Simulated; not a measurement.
# GeH₃OF: molecular dynamics (part 1 of 3)

GeH₃OF, computed with RKS PBE0-D4/def2-SVP.

It belongs to a series of runs on one base structure; here: dynamics from the highest image of the converged band.

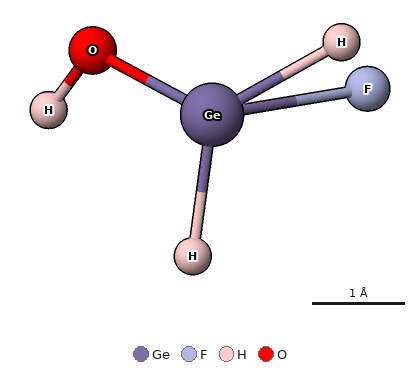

Figure 1. The starting structure (ball-and-stick view, seen at a tilt). Sticks mark near contacts.

**Summary**

- outcome: finished
- mean temperature over the second half: 1377 K
- trajectory: 200 steps, 100 fs
- ensemble: nve
- temperature in the input: 300.0 K
- time step: 0.5 fs
- potential energy (last step): −61307.5154 eV
- mean-field energy (last step): −61307.4630 eV
- largest force (length of the vector) (last step): 1.286 eV/Å
- hardware: 1 thread of Intel Xeon (Granite Rapids), 32 GiB of memory available, shared host
- wall time: 4.2 min
- peak memory: 0.17 GiB

**Remarks**

So short a trajectory is not equilibrated.

**Input file**
```yaml
crystal:
  periodic: [false, false, false]
  atoms:
    - { symbol: Ge, position_ang: [0.23008, -0.051689, -0.27557] }
    - { symbol: F, position_ang: [1.056358, 0.082495, 1.564075] }
    - { symbol: H, position_ang: [1.685822, 0.037577, 0.430337] }
    - { symbol: H, position_ang: [-0.909202, 1.011058, -0.22108] }
    - { symbol: O, position_ang: [-0.597079, -1.6141, -0.319526] }
    - { symbol: H, position_ang: [-1.541979, -1.554839, -0.137335] }
basis:
  gaussian: { orbitals: def2-SVP }
hamiltonian:
  xc: pbe0
  dispersion: d4
md:
  timestep: 0.5
  n_steps: 200
  ensemble: nve
  temperature: 300.0
  initial_velocities: maxwell_boltzmann
  seed: 4367
```

Launch command:
```bash
dft run input.yaml --threads 1 --pin off --max-ram 2048MiB --backend cpu --events-out ev --progress --plain --runs-dir out
```

**Log**
```
Engine: dft, x86_64-unknown-linux-gnu
Functional definition: PBE0
  parameter a = 0.25
  parameter kappa = 0.804
  parameter beta = 0.06672455060314922
  exchange = (1 - a)*pbe_x(kappa = kappa, mu = beta*pi^2/3) + a*exact_x
  correlation = pbe_c(beta = beta)
787 factors; integrals over basis functions are off by at most 3.4e-4 eV
mean field evaluation 1: about -61301.4457 eV, gradient 5.6e1 eV
mean field evaluation 2: about -61282.8717 eV, gradient 1.1e2 eV
mean field evaluation 4: about -61306.8554 eV, gradient 5.4e0 eV
mean field evaluation 8: about -61306.9205 eV, gradient 5.0e-2 eV
mean field -61306.92054026 eV, -2252.9877745313 hartree, gradient 3.1e-5 eV, S^2 0.000000; 0 other end points of the search recorded, 0 dependent functions left out
the calculation of the forces begins
reference -61306.92056137 eV, -2252.9877753070 hartree; 26, 26 occupied and 49, 49 virtual orbitals, 787 factors
md step     0: t =     0.00 fs  T =   300.0 K  F+E_penalty+E_count = -61306.98235542 eV  E_kin = 0.155112 eV  conserved = -61306.82724343 eV  (25 SCF iters)
these checks for a lower state are left out or cut short: starts, cluster_reference, orbital_swaps, neighbouring_geometries, increment
787 factors; integrals over basis functions are off by at most 3.4e-4 eV
mean field evaluation 16: about -61306.9040 eV, gradient 8.0e-1 eV
mean field -61306.91735993 eV, -2252.9876576562 hartree, gradient 1.4e-5 eV, S^2 0.000000; 0 other end points of the search recorded, 0 dependent functions left out
the calculation of the forces begins
reference -61306.91738104 eV, -2252.9876584321 hartree; 26, 26 occupied and 49, 49 virtual orbitals, 787 factors
md step     1: t =     0.50 fs  T =   293.9 K  F+E_penalty+E_count = -61306.97912828 eV  E_kin = 0.151942 eV  conserved = -61306.82718652 eV  (31 SCF iters)
[... from here on the SCF iterations and repeated set-up lines of each step are left out, up to the last step ...]
md step     2: t =     1.00 fs  T =   278.9 K  F+E_penalty+E_count = -61306.97122181 eV  E_kin = 0.144212 eV  conserved = -61306.82700983 eV  (31 SCF iters)
md step     3: t =     1.50 fs  T =   260.3 K  F+E_penalty+E_count = -61306.96141113 eV  E_kin = 0.134611 eV  conserved = -61306.82680046 eV  (30 SCF iters)
md step     4: t =     2.00 fs  T =   244.2 K  F+E_penalty+E_count = -61306.95293120 eV  E_kin = 0.126255 eV  conserved = -61306.82667633 eV  (30 SCF iters)
md step     5: t =     2.50 fs  T =   234.0 K  F+E_penalty+E_count = -61306.94769744 eV  E_kin = 0.120995 eV  conserved = -61306.82670243 eV  (30 SCF iters)
md step     6: t =     3.00 fs  T =   229.2 K  F+E_penalty+E_count = -61306.94533494 eV  E_kin = 0.118494 eV  conserved = -61306.82684098 eV  (30 SCF iters)
md step     7: t =     3.50 fs  T =   225.8 K  F+E_penalty+E_count = -61306.94373412 eV  E_kin = 0.116748 eV  conserved = -61306.82698617 eV  (30 SCF iters)
md step     8: t =     4.00 fs  T =   219.7 K  F+E_penalty+E_count = -61306.94063671 eV  E_kin = 0.113591 eV  conserved = -61306.82704577 eV  (30 SCF iters)
md step     9: t =     4.50 fs  T =   209.0 K  F+E_penalty+E_count = -61306.93505476 eV  E_kin = 0.108060 eV  conserved = -61306.82699494 eV  (30 SCF iters)
md step    10: t =     5.00 fs  T =   195.0 K  F+E_penalty+E_count = -61306.92769890 eV  E_kin = 0.100827 eV  conserved = -61306.82687163 eV  (30 SCF iters)
md step    11: t =     5.50 fs  T =   181.2 K  F+E_penalty+E_count = -61306.92043444 eV  E_kin = 0.093694 eV  conserved = -61306.82674039 eV  (30 SCF iters)
md step    12: t =     6.00 fs  T =   171.4 K  F+E_penalty+E_count = -61306.91529081 eV  E_kin = 0.088633 eV  conserved = -61306.82665760 eV  (31 SCF iters)
md step    13: t =     6.50 fs  T =   168.1 K  F+E_penalty+E_count = -61306.91355742 eV  E_kin = 0.086902 eV  conserved = -61306.82665512 eV  (30 SCF iters)
md step    14: t =     7.00 fs  T =   171.2 K  F+E_penalty+E_count = -61306.91526701 eV  E_kin = 0.088533 eV  conserved = -61306.82673413 eV  (31 SCF iters)
md step    15: t =     7.50 fs  T =   178.5 K  F+E_penalty+E_count = -61306.91917900 eV  E_kin = 0.092315 eV  conserved = -61306.82686439 eV  (30 SCF iters)
md step    16: t =     8.00 fs  T =   186.2 K  F+E_penalty+E_count = -61306.92326754 eV  E_kin = 0.096278 eV  conserved = -61306.82698905 eV  (25 SCF iters)
md step    17: t =     8.50 fs  T =   190.7 K  F+E_penalty+E_count = -61306.92562614 eV  E_kin = 0.098585 eV  conserved = -61306.82704109 eV  (27 SCF iters)
md step    18: t =     9.00 fs  T =   190.6 K  F+E_penalty+E_count = -61306.92552594 eV  E_kin = 0.098555 eV  conserved = -61306.82697049 eV  (27 SCF iters)
md step    19: t =     9.50 fs  T =   188.3 K  F+E_penalty+E_count = -61306.92415092 eV  E_kin = 0.097366 eV  conserved = -61306.82678497 eV  (27 SCF iters)
md step    20: t =    10.00 fs  T =   189.3 K  F+E_penalty+E_count = -61306.92443004 eV  E_kin = 0.097863 eV  conserved = -61306.82656749 eV  (27 SCF iters)
md step    21: t =    10.50 fs  T =   199.8 K  F+E_penalty+E_count = -61306.92975480 eV  E_kin = 0.103320 eV  conserved = -61306.82643501 eV  (27 SCF iters)
md step    22: t =    11.00 fs  T =   223.8 K  F+E_penalty+E_count = -61306.94219676 eV  E_kin = 0.115735 eV  conserved = -61306.82646201 eV  (27 SCF iters)
md step    23: t =    11.50 fs  T =   260.7 K  F+E_penalty+E_count = -61306.96140742 eV  E_kin = 0.134784 eV  conserved = -61306.82662296 eV  (27 SCF iters)
md step    24: t =    12.00 fs  T =   305.9 K  F+E_penalty+E_count = -61306.98500565 eV  E_kin = 0.158186 eV  conserved = -61306.82681931 eV  (27 SCF iters)
md step    25: t =    12.50 fs  T =   354.1 K  F+E_penalty+E_count = -61307.01006197 eV  E_kin = 0.183102 eV  conserved = -61306.82696039 eV  (27 SCF iters)
md step    26: t =    13.00 fs  T =   401.3 K  F+E_penalty+E_count = -61307.03450963 eV  E_kin = 0.207491 eV  conserved = -61306.82701884 eV  (27 SCF iters)
md step    27: t =    13.50 fs  T =   446.0 K  F+E_penalty+E_count = -61307.05763411 eV  E_kin = 0.230610 eV  conserved = -61306.82702401 eV  (27 SCF iters, 3 dispersion substeps)
md step    28: t =    14.00 fs  T =   488.7 K  F+E_penalty+E_count = -61307.07968826 eV  E_kin = 0.252672 eV  conserved = -61306.82701670 eV  (27 SCF iters, 3 dispersion substeps)
md step    29: t =    14.50 fs  T =   530.5 K  F+E_penalty+E_count = -61307.10127553 eV  E_kin = 0.274269 eV  conserved = -61306.82700670 eV  (27 SCF iters, 3 dispersion substeps)
md step    30: t =    15.00 fs  T =   572.8 K  F+E_penalty+E_count = -61307.12312444 eV  E_kin = 0.296157 eV  conserved = -61306.82696708 eV  (27 SCF iters, 3 dispersion substeps)
md step    31: t =    15.50 fs  T =   617.9 K  F+E_penalty+E_count = -61307.14636188 eV  E_kin = 0.319491 eV  conserved = -61306.82687117 eV  (26 SCF iters, 3 dispersion substeps)
md step    32: t =    16.00 fs  T =   669.2 K  F+E_penalty+E_count = -61307.17275484 eV  E_kin = 0.346003 eV  conserved = -61306.82675226 eV  (27 SCF iters, 3 dispersion substeps)
md step    33: t =    16.50 fs  T =   729.9 K  F+E_penalty+E_count = -61307.20412844 eV  E_kin = 0.377410 eV  conserved = -61306.82671872 eV  (27 SCF iters, 3 dispersion substeps)
md step    34: t =    17.00 fs  T =   800.7 K  F+E_penalty+E_count = -61307.24085918 eV  E_kin = 0.413997 eV  conserved = -61306.82686214 eV  (27 SCF iters, 3 dispersion substeps)
md step    35: t =    17.50 fs  T =   877.2 K  F+E_penalty+E_count = -61307.28070083 eV  E_kin = 0.453557 eV  conserved = -61306.82714403 eV  (26 SCF iters, 3 dispersion substeps)
md step    36: t =    18.00 fs  T =   951.7 K  F+E_penalty+E_count = -61307.31946723 eV  E_kin = 0.492066 eV  conserved = -61306.82740149 eV  (26 SCF iters, 3 dispersion substeps)
md step    37: t =    18.50 fs  T =  1017.1 K  F+E_penalty+E_count = -61307.35339708 eV  E_kin = 0.525902 eV  conserved = -61306.82749501 eV  (26 SCF iters, 3 dispersion substeps)
md step    38: t =    19.00 fs  T =  1071.0 K  F+E_penalty+E_count = -61307.38115440 eV  E_kin = 0.553732 eV  conserved = -61306.82742258 eV  (27 SCF iters, 3 dispersion substeps)
md step    39: t =    19.50 fs  T =  1115.2 K  F+E_penalty+E_count = -61307.40388865 eV  E_kin = 0.576609 eV  conserved = -61306.82727985 eV  (26 SCF iters, 3 dispersion substeps)
md step    40: t =    20.00 fs  T =  1154.2 K  F+E_penalty+E_count = -61307.42388910 eV  E_kin = 0.596745 eV  conserved = -61306.82714404 eV  (26 SCF iters, 3 dispersion substeps)
md step    41: t =    20.50 fs  T =  1192.2 K  F+E_penalty+E_count = -61307.44342908 eV  E_kin = 0.616402 eV  conserved = -61306.82702669 eV  (27 SCF iters, 3 dispersion substeps)
md step    42: t =    21.00 fs  T =  1233.1 K  F+E_penalty+E_count = -61307.46450024 eV  E_kin = 0.637581 eV  conserved = -61306.82691926 eV  (26 SCF iters, 3 dispersion substeps)
md step    43: t =    21.50 fs  T =  1280.4 K  F+E_penalty+E_count = -61307.48885119 eV  E_kin = 0.662002 eV  conserved = -61306.82684874 eV  (26 SCF iters, 3 dispersion substeps)
md step    44: t =    22.00 fs  T =  1335.8 K  F+E_penalty+E_count = -61307.51754612 eV  E_kin = 0.690665 eV  conserved = -61306.82688129 eV  (26 SCF iters, 3 dispersion substeps)
md step    45: t =    22.50 fs  T =  1398.2 K  F+E_penalty+E_count = -61307.54999453 eV  E_kin = 0.722921 eV  conserved = -61306.82707402 eV  (26 SCF iters, 3 dispersion substeps)
md step    46: t =    23.00 fs  T =  1461.7 K  F+E_penalty+E_count = -61307.58316610 eV  E_kin = 0.755758 eV  conserved = -61306.82740823 eV  (26 SCF iters, 3 dispersion substeps)
md step    47: t =    23.50 fs  T =  1516.8 K  F+E_penalty+E_count = -61307.61197282 eV  E_kin = 0.784225 eV  conserved = -61306.82774765 eV  (26 SCF iters, 3 dispersion substeps)
md step    48: t =    24.00 fs  T =  1554.1 K  F+E_penalty+E_count = -61307.63141804 eV  E_kin = 0.803552 eV  conserved = -61306.82786585 eV  (26 SCF iters, 3 dispersion substeps)
md step    49: t =    24.50 fs  T =  1571.2 K  F+E_penalty+E_count = -61307.63995997 eV  E_kin = 0.812360 eV  conserved = -61306.82759991 eV  (25 SCF iters, 3 dispersion substeps)
md step    50: t =    25.00 fs  T =  1575.6 K  F+E_penalty+E_count = -61307.64173896 eV  E_kin = 0.814672 eV  conserved = -61306.82706658 eV  (26 SCF iters, 3 dispersion substeps)
md step    51: t =    25.50 fs  T =  1582.0 K  F+E_penalty+E_count = -61307.64466247 eV  E_kin = 0.817983 eV  conserved = -61306.82667994 eV  (26 SCF iters, 3 dispersion substeps)
md step    52: t =    26.00 fs  T =  1600.7 K  F+E_penalty+E_count = -61307.65441044 eV  E_kin = 0.827629 eV  conserved = -61306.82678169 eV  (26 SCF iters, 3 dispersion substeps)
md step    53: t =    26.50 fs  T =  1629.2 K  F+E_penalty+E_count = -61307.66963383 eV  E_kin = 0.842376 eV  conserved = -61306.82725791 eV  (26 SCF iters, 3 dispersion substeps)
md step    54: t =    27.00 fs  T =  1655.3 K  F+E_penalty+E_count = -61307.68353621 eV  E_kin = 0.855854 eV  conserved = -61306.82768183 eV  (26 SCF iters, 3 dispersion substeps)
md step    55: t =    27.50 fs  T =  1667.5 K  F+E_penalty+E_count = -61307.68991475 eV  E_kin = 0.862139 eV  conserved = -61306.82777530 eV  (26 SCF iters, 3 dispersion substeps)
md step    56: t =    28.00 fs  T =  1662.8 K  F+E_penalty+E_count = -61307.68732981 eV  E_kin = 0.859750 eV  conserved = -61306.82757975 eV  (26 SCF iters, 3 dispersion substeps)
md step    57: t =    28.50 fs  T =  1646.8 K  F+E_penalty+E_count = -61307.67876068 eV  E_kin = 0.851486 eV  conserved = -61306.82727430 eV  (26 SCF iters, 3 dispersion substeps)
md step    58: t =    29.00 fs  T =  1628.6 K  F+E_penalty+E_count = -61307.66904780 eV  E_kin = 0.842058 eV  conserved = -61306.82698994 eV  (26 SCF iters, 3 dispersion substeps)
md step    59: t =    29.50 fs  T =  1616.9 K  F+E_penalty+E_count = -61307.66279359 eV  E_kin = 0.836004 eV  conserved = -61306.82678962 eV  (26 SCF iters, 3 dispersion substeps)
md step    60: t =    30.00 fs  T =  1617.9 K  F+E_penalty+E_count = -61307.66322079 eV  E_kin = 0.836500 eV  conserved = -61306.82672039 eV  (26 SCF iters, 3 dispersion substeps)
md step    61: t =    30.50 fs  T =  1633.4 K  F+E_penalty+E_count = -61307.67135751 eV  E_kin = 0.844527 eV  conserved = -61306.82683021 eV  (26 SCF iters, 3 dispersion substeps)
md step    62: t =    31.00 fs  T =  1659.8 K  F+E_penalty+E_count = -61307.68533043 eV  E_kin = 0.858200 eV  conserved = -61306.82713025 eV  (26 SCF iters, 3 dispersion substeps)
md step    63: t =    31.50 fs  T =  1688.1 K  F+E_penalty+E_count = -61307.70032529 eV  E_kin = 0.872791 eV  conserved = -61306.82753445 eV  (26 SCF iters, 3 dispersion substeps)
md step    64: t =    32.00 fs  T =  1706.3 K  F+E_penalty+E_count = -61307.71006879 eV  E_kin = 0.882235 eV  conserved = -61306.82783361 eV  (26 SCF iters, 3 dispersion substeps)
md step    65: t =    32.50 fs  T =  1706.5 K  F+E_penalty+E_count = -61307.71010492 eV  E_kin = 0.882330 eV  conserved = -61306.82777461 eV  (26 SCF iters, 3 dispersion substeps)
md step    66: t =    33.00 fs  T =  1690.8 K  F+E_penalty+E_count = -61307.70148378 eV  E_kin = 0.874197 eV  conserved = -61306.82728642 eV  (26 SCF iters, 3 dispersion substeps)
md step    67: t =    33.50 fs  T =  1672.6 K  F+E_penalty+E_count = -61307.69150825 eV  E_kin = 0.864821 eV  conserved = -61306.82668714 eV  (27 SCF iters, 3 dispersion substeps)
md step    68: t =    34.00 fs  T =  1667.9 K  F+E_penalty+E_count = -61307.68887825 eV  E_kin = 0.862375 eV  conserved = -61306.82650357 eV  (26 SCF iters, 3 dispersion substeps)
md step    69: t =    34.50 fs  T =  1681.1 K  F+E_penalty+E_count = -61307.69612309 eV  E_kin = 0.869201 eV  conserved = -61306.82692171 eV  (26 SCF iters, 3 dispersion substeps)
md step    70: t =    35.00 fs  T =  1701.0 K  F+E_penalty+E_count = -61307.70701088 eV  E_kin = 0.879459 eV  conserved = -61306.82755157 eV  (26 SCF iters, 3 dispersion substeps)
md step    71: t =    35.50 fs  T =  1710.1 K  F+E_penalty+E_count = -61307.71207364 eV  E_kin = 0.884198 eV  conserved = -61306.82787549 eV  (26 SCF iters, 3 dispersion substeps)
md step    72: t =    36.00 fs  T =  1698.9 K  F+E_penalty+E_count = -61307.70614585 eV  E_kin = 0.878404 eV  conserved = -61306.82774233 eV  (26 SCF iters, 3 dispersion substeps)
md step    73: t =    36.50 fs  T =  1670.2 K  F+E_penalty+E_count = -61307.69089592 eV  E_kin = 0.863542 eV  conserved = -61306.82735433 eV  (26 SCF iters, 3 dispersion substeps)
md step    74: t =    37.00 fs  T =  1634.6 K  F+E_penalty+E_count = -61307.67214110 eV  E_kin = 0.845174 eV  conserved = -61306.82696662 eV  (26 SCF iters, 3 dispersion substeps)
md step    75: t =    37.50 fs  T =  1603.9 K  F+E_penalty+E_count = -61307.65601521 eV  E_kin = 0.829301 eV  conserved = -61306.82671419 eV  (26 SCF iters, 3 dispersion substeps)
md step    76: t =    38.00 fs  T =  1586.1 K  F+E_penalty+E_count = -61307.64668937 eV  E_kin = 0.820058 eV  conserved = -61306.82663160 eV  (26 SCF iters, 3 dispersion substeps)
md step    77: t =    38.50 fs  T =  1583.8 K  F+E_penalty+E_count = -61307.64561617 eV  E_kin = 0.818890 eV  conserved = -61306.82672628 eV  (26 SCF iters, 3 dispersion substeps)
md step    78: t =    39.00 fs  T =  1594.4 K  F+E_penalty+E_count = -61307.65134474 eV  E_kin = 0.824348 eV  conserved = -61306.82699640 eV  (26 SCF iters, 3 dispersion substeps)
md step    79: t =    39.50 fs  T =  1609.7 K  F+E_penalty+E_count = -61307.65965173 eV  E_kin = 0.832267 eV  conserved = -61306.82738437 eV  (26 SCF iters, 3 dispersion substeps)
md step    80: t =    40.00 fs  T =  1618.6 K  F+E_penalty+E_count = -61307.66462314 eV  E_kin = 0.836901 eV  conserved = -61306.82772199 eV  (26 SCF iters, 3 dispersion substeps)
md step    81: t =    40.50 fs  T =  1612.3 K  F+E_penalty+E_count = -61307.66137860 eV  E_kin = 0.833623 eV  conserved = -61306.82775528 eV  (26 SCF iters, 3 dispersion substeps)
md step    82: t =    41.00 fs  T =  1590.8 K  F+E_penalty+E_count = -61307.64985758 eV  E_kin = 0.822529 eV  conserved = -61306.82732872 eV  (26 SCF iters, 3 dispersion substeps)
md step    83: t =    41.50 fs  T =  1566.9 K  F+E_penalty+E_count = -61307.63680529 eV  E_kin = 0.810153 eV  conserved = -61306.82665196 eV  (29 SCF iters, 3 dispersion substeps)
md step    84: t =    42.00 fs  T =  1558.9 K  F+E_penalty+E_count = -61307.63231153 eV  E_kin = 0.806026 eV  conserved = -61306.82628574 eV  (28 SCF iters, 3 dispersion substeps)
md step    85: t =    42.50 fs  T =  1576.2 K  F+E_penalty+E_count = -61307.64159236 eV  E_kin = 0.814977 eV  conserved = -61306.82661546 eV  (28 SCF iters, 3 dispersion substeps)
md step    86: t =    43.00 fs  T =  1609.5 K  F+E_penalty+E_count = -61307.65956356 eV  E_kin = 0.832187 eV  conserved = -61306.82737607 eV  (29 SCF iters, 3 dispersion substeps)
md step    87: t =    43.50 fs  T =  1637.7 K  F+E_penalty+E_count = -61307.67467480 eV  E_kin = 0.846749 eV  conserved = -61306.82792585 eV  (29 SCF iters, 3 dispersion substeps)
```
